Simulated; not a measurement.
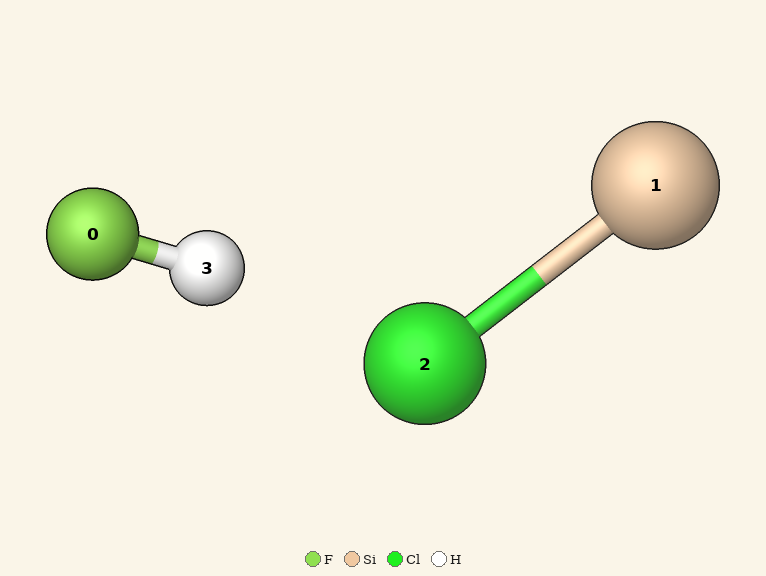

Starting geometry of the run. Atoms are numbered from 0, in the order of the input.

The calculation was set up as follows.

```yaml
crystal:
  periodic: [false, false, false]
  atoms:
    - {symbol: F, position_ang: [-1.764216, 0.643190, 0.789332]}
    - {symbol: Si, position_ang: [2.506092, -0.228876, -0.462959]}
    - {symbol: Cl, position_ang: [0.298779, -0.834680, -0.672614]}
    - {symbol: H, position_ang: [-1.024514, 0.198829, 0.334454]}
basis:
  gaussian: {orbitals: def2-TZVPD}
total_charge: -1
hamiltonian: {xc: pbe0, dispersion: d4}
relax: {f_tol: 0.005, max_steps: 200}
```

It was started with:

```sh
dft run in.yaml --threads 2 --pin off --events-out ev --progress --plain --max-ram 4352MiB
```

Output (its end):

```
mean field -23125.21711673 eV, -849.8360542049 hartree, gradient 1.7e-6 eV, S^2 0.000000; 4 other end points of the search recorded, 0 dependent functions left out
the calculation of the forces begins
reference -23125.21715113 eV, -849.8360554690 hartree; 21, 21 occupied and 117, 117 virtual orbitals, 852 factors
Total energy: -23125.28038101 eV, -849.8383791239 hartree
Atom 0 at    -1.722062     0.651379     0.790531 Å, force     0.002338    -0.001823    -0.001687 eV/Å
Atom 1 at     2.432563    -0.202771    -0.432406 Å, force    -0.001172    -0.000114     0.000062 eV/Å
Atom 2 at     0.316435    -0.875765    -0.708215 Å, force     0.000731    -0.000130    -0.000164 eV/Å
Atom 3 at    -1.010795     0.205620     0.338303 Å, force    -0.001896     0.002067     0.001789 eV/Å
Dipole moment:    -0.619972    -0.144520    -0.038080 e Å
```

Run time: the PBE0-D4/def2-TZVPD run behind this (4 atoms in its input) took 31 s (wall time) on 2 threads of Arm Neoverse V1. The host was shared, and the program was a development build.
